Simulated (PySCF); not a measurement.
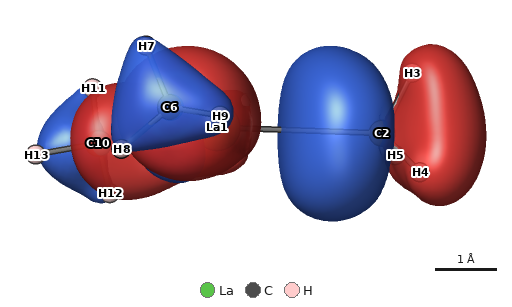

Figure. C3H9La (charge −1). The HOMO at ±0.08 Å⁻³ᐟ² (red and blue are the two phases), seen from one side.

Core potentials replace the inner electrons of La.

The calculation used RKS PBE0, La lcecp-0-SVP with ECP47, C def2-SVP, H def2-SVP; non-relativistic Hamiltonian with scalar-relativistic core potentials where named; density fitting (PySCF).

```xyz
13

La    0.0000    0.0000   -0.0016
C     2.8106   -0.0057    0.0064
H     3.2488    0.2863   -0.9767
H     3.2756    0.7036    0.7294
H     3.2787   -0.9904    0.2357
C    -1.4004    2.4369    0.0064
H    -1.8724    2.6704   -0.9767
H    -2.2471    2.4849    0.7294
H    -0.7816    3.3346    0.2357
C    -1.4103   -2.4312    0.0064
H    -1.3765   -2.9567   -0.9767
H    -1.0284   -3.1885    0.7294
H    -2.4970   -2.3442    0.2357
```

Question: Where does this orbital lie, and at what energy?

Answer: It lies mainly on C2 (about 40 %), La1 (about 20 %), C6 (about 10 %) and C10 (about 10 %). It is one of a degenerate set, so its orientation is arbitrary. Its energy is −0.69 eV.

Run time: the PySCF run behind this (13 atoms in its input) took 23 s (wall time) on 2 threads of Arm Neoverse V2. The host was shared, so the time is rough.
